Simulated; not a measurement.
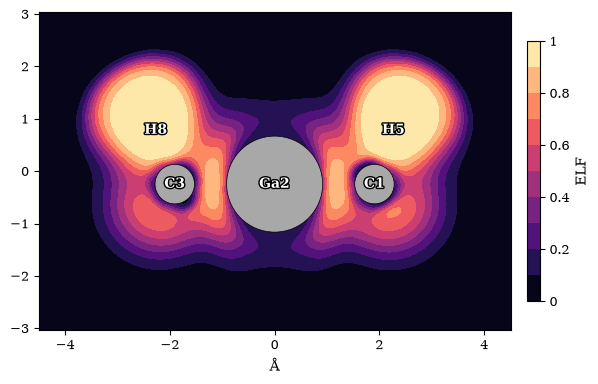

The picture shows: C₂H₆Ga (charge +1). Electron localisation function on the plane of atoms Ga2, C3 and H8. Grey discs cover the atomic cores.

Geometry: PBE0-D4/def2-TZVP.

Theory: RKS PBE0-D4/def2-TZVPP.

```xyz
9

C    -0.9282    1.2931   -1.0488
Ga    0.0000    0.0000    0.0000
C     0.9282   -1.2931    1.0488
H    -1.8129    0.8323   -1.4941
H    -0.2699    1.6593   -1.8400
H    -1.2323    2.1269   -0.4118
H     0.4190   -2.2566    0.9717
H     1.9524   -1.3911    0.6817
H     0.9437   -0.9708    2.0925
```

Read the bonding off the picture.

Answer. The section cuts through C, Ga and H sites.
C–Ga (1.91 Å): the ELF peaks at about 0.90 in the valence shell of C, 0.7 Å from its nucleus, and is about 0.55 at the midpoint.
C–H (1.09 Å): the ELF climbs to about 1 towards the hydrogen, as it does in any bond to H: a covalent bond by its length.

The PBE0-D4/def2-TZVPP single point behind this (9 atoms in its input) took 2.2 s of wall time on 2 threads (processor not recorded). Command: `dft run in.yaml --threads 2 --pin off --events-out ev --progress --plain --max-ram 32768MiB --backend cpu`. The program was a development build.
